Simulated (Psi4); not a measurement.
# HNO3 (nitric acid): BHLYP/def2-SVPD

What is the energy change on altering one bond length of HNO3 (nitric acid) at BHLYP/def2-SVPD? 

The results are computed with Psi4 1.11.

### Step 1. The structure to begin with

HNO3 has 5 atoms, charge 0, and is taken as a singlet. As SMILES, `O=[N+]([O-])O`. The coordinates come from a PBE0-D4/def2-TZVP relaxation. This is one conformer, not always the lowest.

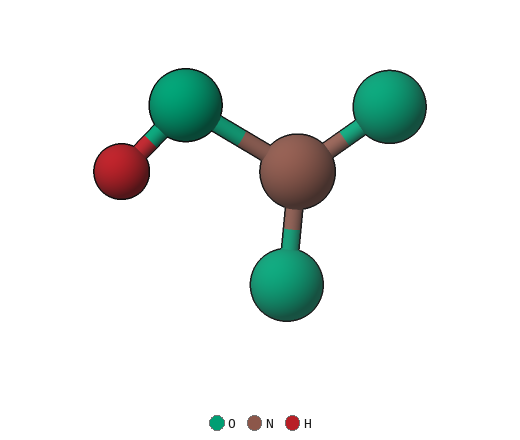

The structure, seen from a chosen angle (oxygen teal, nitrogen brown, hydrogen red).

### Step 2. Energy and gradient at BHLYP/def2-SVPD

Contents of job.dat:

```
memory 2.2 GB

molecule {
  0 1
  O      1.317870    -0.315800     0.746500
  N      0.253090    -0.279730     0.226190
  O     -0.596440    -1.123960     0.141450
  O     -0.044080     0.932950    -0.373960
  H     -0.930440     0.786540    -0.740170
  symmetry c1
  no_reorient
  no_com
}

set globals {
  puream               true
  e_convergence        1e-09
  d_convergence        1e-08
  scf_type             pk
  dft_radial_points    99
  dft_spherical_points 590
}

e, wfn = gradient('bhhlyp/def2-SVPD', return_wfn=True)
oeprop(wfn, 'LOWDIN_CHARGES', 'DIPOLE', 'QUADRUPOLE', title='BHHLYP')
```

On the command line:

```
$ psi4 job.dat job.out -n 1
```

job.out, shortened:

```text
[...]
  Running in c1 symmetry.
[...]
  Nuclear repulsion =  127.635963317852998
[...]
  Multiplicity = 1
[...]
  Nalpha       = 16
  Nbeta        = 16
[...]
    Number of basis functions: 97
[...]
   @RKS iter   1:  -280.30674426913976    2.61999e-02   8.34524e-03 ADIIS/DIIS
[...]
   @RKS iter  12:  -280.53339653621816   -2.61480e-12   2.88945e-09 DIIS
[...]
    Orbital Energies [Eh]
    ---------------------
    Doubly Occupied:
       1A    -19.812770     2A    -19.776722     3A    -19.774616
       4A    -15.159376     5A     -1.471732     6A     -1.269668
       7A     -1.238201     8A     -0.818925     9A     -0.704081
      10A     -0.700249    11A     -0.665013    12A     -0.589600
      13A     -0.479523    14A     -0.457953    15A     -0.428747
      16A     -0.426664
[...]
  @RKS Final Energy:  -280.53339653621816
   => Energetics <=
    Nuclear Repulsion Energy =            127.6359633178529975
    One-Electron Energy =                -636.5363694866158539
    Two-Electron Energy =                 245.3898400088125129
    DFT Exchange-Correlation Energy =     -17.0228303762677697
    Empirical Dispersion Energy =           0.0000000000000000
    VV10 Nonlocal Energy =                  0.0000000000000000
    Total Energy =                       -280.5333965362181630
[...]
  -Total Gradient:
     Atom            X                  Y                   Z
    ------   -----------------  -----------------  -----------------
       1        0.015343585611     0.001741159619     0.006653226123
       2       -0.001850579817    -0.006526771593     0.001560075723
       3       -0.012513370176    -0.011341330174    -0.001653089697
       4        0.006030843207     0.019691889895    -0.004576446283
       5       -0.007007159379    -0.003561205630    -0.001983599287
[...]
 Multipole Moments:
 ------------------------------------------------------------------------------------
     Multipole            Electronic (a.u.)      Nuclear  (a.u.)        Total (a.u.)
 ------------------------------------------------------------------------------------
 L = 1.  Multiply by 2.5417464519 to convert [e a0] to [Debye]
 Dipole X            :        -12.5229811           11.8296666           -0.6933145
 Dipole Y            :         10.3468356           -9.8758032            0.4710324
 Dipole Z            :         -9.8717827            9.3637441           -0.5080386
 Magnitude           :                                                    0.9801325
 L = 2.  Multiply by 1.3450342976 to convert [e a0^2] to [Debye ang]
 Quadrupole XX       :        -81.3839158           64.5285018          -16.8554139
 Quadrupole XY       :         -3.3946570            1.7038587           -1.6907983
[...]
```

Wall time 24 s (1 thread of Intel Xeon Platinum 8259CL at 2.50GHz (Skylake/Cascade Lake), shared host); peak memory 1.1 GiB.

### Step 3. The distorted shape: the energy at BHLYP/def2-SVPD

Contents of hno3.json:

```json
{
  "schema_name": "qcschema_input",
  "schema_version": 1,
  "molecule": {
    "schema_name": "qcschema_molecule",
    "schema_version": 2,
    "symbols": ["O", "N", "O", "O", "H"],
    "geometry": [3.77471093, 0.67950961, 1.53878887, 1.76256834, 0.74767203, 0.55554547, -1.12710825, -2.12397658, 0.26730176, 1.20099843, 3.03930511, -0.57857367, -0.47397922, 2.76263031, -1.27061027],
    "molecular_charge": 0,
    "molecular_multiplicity": 1,
    "fix_symmetry": "c1",
    "fix_com": true,
    "fix_orientation": true
  },
  "driver": "energy",
  "model": {
    "method": "bhhlyp",
    "basis": "def2-SVPD"
  },
  "keywords": {
    "puream": true,
    "e_convergence": 1e-09,
    "d_convergence": 1e-08,
    "scf_type": "pk",
    "dft_radial_points": 99,
    "dft_spherical_points": 590,
    "scf_properties": ["WIBERG_LOWDIN_INDICES", "QUADRUPOLE", "LOWDIN_CHARGES"]
  }
}
```

On the command line:

```
$ psi4 --qcschema hno3.json -n 1 --memory 2200MB
```

stdout, shortened:

```text
[...]
  Running in c1 symmetry.
[...]
  Nuclear repulsion =  107.356647802432988
[...]
  Multiplicity = 1
[...]
  Nalpha       = 16
  Nbeta        = 16
[...]
    Number of basis functions: 97
[...]
   @RKS iter   1:  -279.69726431784147   -3.16308e-01   1.11543e-02 DIIS/ADIIS
[...]
   @RKS iter  18:  -280.35916404025312   -2.78533e-12   8.21822e-09 DIIS
[...]
    Orbital Energies [Eh]
    ---------------------
    Doubly Occupied:
       1A    -19.833807     2A    -19.825931     3A    -19.787106
       4A    -15.090059     5A     -1.419446     6A     -1.249834
       7A     -1.018947     8A     -0.839443     9A     -0.713966
      10A     -0.657699    11A     -0.638457    12A     -0.554299
      13A     -0.479586    14A     -0.416745    15A     -0.413468
      16A     -0.411536
[...]
  @RKS Final Energy:  -280.35916404025312
   => Energetics <=
    Nuclear Repulsion Energy =            107.3566478024329882
    One-Electron Energy =                -596.5676181520128694
    Two-Electron Energy =                 225.7380028089384325
    DFT Exchange-Correlation Energy =     -16.8861964996116072
    Empirical Dispersion Energy =           0.0000000000000000
    VV10 Nonlocal Energy =                  0.0000000000000000
    Total Energy =                       -280.3591640402530629
[...]
 Multipole Moments:
 ------------------------------------------------------------------------------------
     Multipole            Electronic (a.u.)      Nuclear  (a.u.)        Total (a.u.)
 ------------------------------------------------------------------------------------
 L = 1.  Multiply by 2.5417464519 to convert [e a0] to [Debye]
 Dipole X            :        -42.9007384           42.6528080           -0.2479303
 Dipole Y            :        -20.0179265           20.7550396            0.7371131
 Dipole Z            :        -12.8351358           12.4383437           -0.3967921
 Magnitude           :                                                    0.8730688
 L = 2.  Multiply by 1.3450342976 to convert [e a0^2] to [Debye ang]
 Quadrupole XX       :       -174.8733176          157.6608891          -17.2124285
 Quadrupole XY       :        -78.1932309           76.7881683           -1.4050626
[...]
```

The result, in JSON:

```text
{
 "driver": "energy",
 "model": {
  "method": "bhhlyp",
  "basis": "def2-SVPD"
 },
 "success": true,
 "return_result": -280.3591640402531,
 "properties": {
  "calcinfo_nbasis": 97,
  "calcinfo_nmo": 97,
  "calcinfo_nalpha": 16,
  "calcinfo_nbeta": 16,
  "calcinfo_natom": 5,
  "nuclear_repulsion_energy": 107.35664780243299,
  "return_energy": -280.3591640402531,
  "scf_one_electron_energy": -596.5676181520129,
  "scf_two_electron_energy": 225.73800280893843,
  "scf_xc_energy": -16.886196499611607,
  "scf_dipole_moment": [-0.24793031693263856, 0.737113146291648, -0.3967920752881682],
  "scf_total_energy": -280.3591640402531,
  "scf_iterations": 18
 }
}
```

Run time: 18 s. Hardware: 1 thread of Intel Xeon Platinum 8259CL at 2.50GHz (Skylake/Cascade Lake), shared host; peak memory 1.1 GiB.

### Step 4. Results

Level: BHLYP/def2-SVPD.

| quantity | value |
| --- | --- |
| first shape: total energy | -280.53340 Eh |
| first shape: dipole moment | 2.49 D |
| first shape: HOMO energy | -11.61 eV |
| first shape: LUMO energy | -1.12 eV |
| first shape: HOMO–LUMO gap | 10.49 eV |
| first shape: largest force on an atom | 1.085 eV/Å |
| distorted shape: total energy | -280.35916 Eh |
| distorted shape: dipole moment | 2.22 D |
| distorted shape: HOMO energy | -11.20 eV |
| distorted shape: LUMO energy | -3.61 eV |
| distorted shape: HOMO–LUMO gap | 7.59 eV |
| energy change with the N2–O3 bond stretched from 1.201 to 2.161 Å | 4.741 eV |

With the N2–O3 bond stretched from 1.201 to 2.161 Å the energy rises by 4.74 eV (457 kJ/mol). The first shape isn't relaxed at this level, so the change isn't measured from a minimum. A restricted reference can't describe the breaking bond well at this length. The largest force (first shape) is 1.08 eV/Å: the shape isn't a stationary point for this species at this level.
